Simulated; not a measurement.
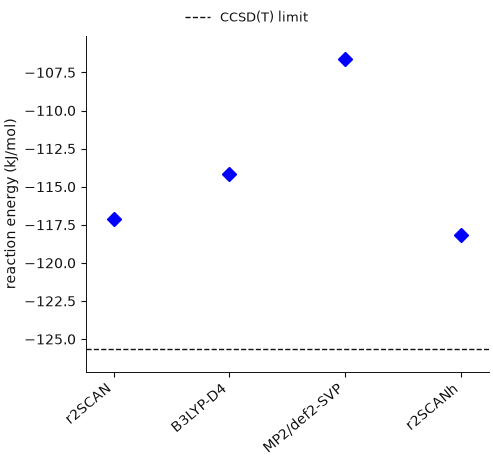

Electronic reaction energy of CH₆FNSi (FCN[SiH3]) → CH₆FNSi (NC[SiH2]F) (SMILES in brackets) at several levels (functionals in def2-TZVPP unless a basis is named), isolated molecules at PBE0-D4 triple-zeta geometries, minima by their frequencies, no zero-point or thermal terms. The line is frozen-core CCSD(T) at the basis limit (MP2 extrapolated from triple and quadruple zeta, plus CCSD(T) less MP2 in a smaller set). No dispersion term is added to r2SCAN and r2SCANh. The distance of MP2/def2-SVP to the limit includes basis error. The limit lies 5.8 kJ/mol from CCSD(T)/def2-TZVPP, so the line itself is uncertain by a part of that.

**Which level comes closest to the line (CCSD(T) limit), and which misses most?**

Closest r2SCANh (−118.2 kJ/mol), against −125.6 kJ/mol; farthest MP2/def2-SVP (−106.6 kJ/mol).

**What range do the values span, the line included?**

From −125.6 kJ/mol (CCSD(T) limit) to −106.6 kJ/mol (MP2/def2-SVP).

Note: one conformer of each flexible molecule.
